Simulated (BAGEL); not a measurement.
# HF/6-31G(d) (density fitting with qzvpp-jkfit, spherical functions) run of GeF2 (SMILES [F][Ge][F])

Aim: the electronic atomisation energy of GeF2 at HF/6-31G* (density fitting with qzvpp-jkfit, spherical functions), from 3 runs. 

The calculation is run with BAGEL 1.2.2.

13 further runs of the same task are left out: 4 that didn't finish, 9 set aside as unsound or not needed.

### Step 1. The system as given

The species is GeF2 (3 atoms), meant as a singlet with charge 0. As SMILES, `[F][Ge][F]`. Geometry: relaxed at PBE0-D4/def2-TZVP.

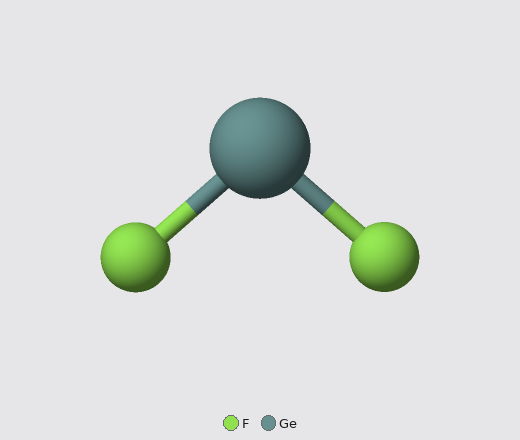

The structure, seen from a chosen angle (fluorine green, germanium teal).

### Step 2. A single-point energy at HF/6-31G(d) (density fitting with qzvpp-jkfit, spherical functions)

input.json reads:

```json
{ "bagel" : [

{
  "title" : "molecule",
  "basis" : "6-31gs.json",
  "df_basis" : "qzvpp-jkfit",
  "angstrom" : "true",
  "geometry" : [
    { "atom" : "F", "xyz" : [      -0.675900,      -1.101800,      -0.497500 ] },
    { "atom" : "Ge", "xyz" : [       0.637500,      -0.295200,       0.320200 ] },
    { "atom" : "F", "xyz" : [       0.027600,       1.332100,       0.164100 ] }
  ]
},

{
  "title" : "hf"
},

{
  "title" : "print",
  "file" : "orbitals.molden",
  "orbitals" : "true"
}

]}
```

The basis set 6-31G* is read from a file made from the Basis Set Exchange's data (not shown).

Run with:

```console
$ BAGEL_NUM_THREADS=1 BAGEL input.json > input.out
```

Output:

```text
* using 1 threads per process

  ===============================================================
  ===============================================================

  *** Geometry ***

  { "atom" : "F", "xyz" : [     -1.277266,     -2.082100,     -0.940139 ] },
  { "atom" : "Ge", "xyz" : [      1.204700,     -0.557847,      0.605090 ] },
  { "atom" : "F", "xyz" : [      0.052156,      2.517304,      0.310104 ] },

  Number of auxiliary basis functions:      420

  Since a DF basis is specified, we compute 2- and 3-index integrals:
    o Being stored without compression. Storage requirement is 0.012 GB

  Number of basis functions:       60
  Number of electrons      :       50

    * METHOD: MOLECULE                             0.10

  *** RHF ***

  === Nuclear Repulsion ===
   191.0627176034

      * DIIS with orbital gradients will be used.

  === RHF iteration (6-31gs.json) ===
      0      -2273.76874487          0.02834630           0.02
      1      -2273.89698566          0.02210308           0.02
      2      -2274.02189935          0.00123599           0.02
      3      -2274.02291901          0.00055377           0.02
      4      -2274.02303866          0.00015398           0.02
      5      -2274.02305980          0.00003640           0.02
      6      -2274.02306087          0.00000735           0.02
      7      -2274.02306091          0.00000153           0.02
      8      -2274.02306091          0.00000044           0.02
      9      -2274.02306091          0.00000011           0.02
     10      -2274.02306091          0.00000005           0.02
     11      -2274.02306091          0.00000002           0.02
     12      -2274.02306091          0.00000000           0.02
    * SCF iteration converged.

    * Permanent dipole moment:
           (   -0.850673,     0.363084,    -0.430700) a.u.

    * METHOD: HF                                   0.36

    * METHOD: PRINT                                0.01

  ===============================================================
```

Run time: 0.65 s. Hardware: 1 thread of AMD EPYC 9R45 (Zen 5), shared host.

### Step 3. The F atom

input.json reads:

```json
{ "bagel": [

{
  "title": "molecule",
  "basis": "6-31gs.json",
  "df_basis": "qzvpp-jkfit",
  "angstrom": "true",
  "geometry": [
    { "atom": "F", "xyz": [       0.000000,       0.000000,       0.000000 ] }
  ]
},

{
  "title": "uhf",
  "nopen": 1
},

{
  "title": "print",
  "file": "orbitals.molden",
  "orbitals": "true"
}

]}
```

The basis set 6-31G* is read from a file made from the Basis Set Exchange's data (not shown).

Run the same way, it converges to -99.36340 Eh (log not shown).

### Step 4. The Ge atom at the same level

input.json: that of step 3 with these lines changed.

```diff
@@ -8,3 +8,3 @@
   "geometry": [
-    { "atom": "F", "xyz": [       0.000000,       0.000000,       0.000000 ] }
+    { "atom": "Ge", "xyz": [       0.000000,       0.000000,       0.000000 ] }
   ]
@@ -14,3 +14,3 @@
   "title": "uhf",
-  "nopen": 1
+  "nopen": 2
 },
```

The basis set 6-31G* is read from a file made from the Basis Set Exchange's data (not shown).

Run the same way, it converges to -2075.03561 Eh (log not shown).

### Step 5. Summary of results

Level: HF/6-31G* (density fitting with qzvpp-jkfit, spherical functions).

| quantity | value |
| --- | --- |
| molecule: total energy | -2274.02306 Eh |
| molecule: dipole moment | 2.59 D |
| molecule: HOMO energy | -11.63 eV |
| molecule: LUMO energy | 0.54 eV |
| molecule: HOMO–LUMO gap | 12.17 eV |
| F atom: total energy | -99.36340 Eh |
| F atom: dipole moment | 0.00 D |
| F atom: ⟨S²⟩ | 0.753 |
| Ge atom: total energy | -2075.03561 Eh |
| Ge atom: dipole moment | 0.00 D |
| Ge atom: ⟨S²⟩ | 2.008 |
| electronic atomisation energy | 7.093 eV |

In words: Taking the molecule apart into free atoms costs 7.09 eV (164 kcal/mol), before zero-point energy and without spin-orbit coupling. Hartree–Fock lacks the correlation of the bonding pairs, which as a rule makes this value much too low; in minimal bases other errors can mask that.
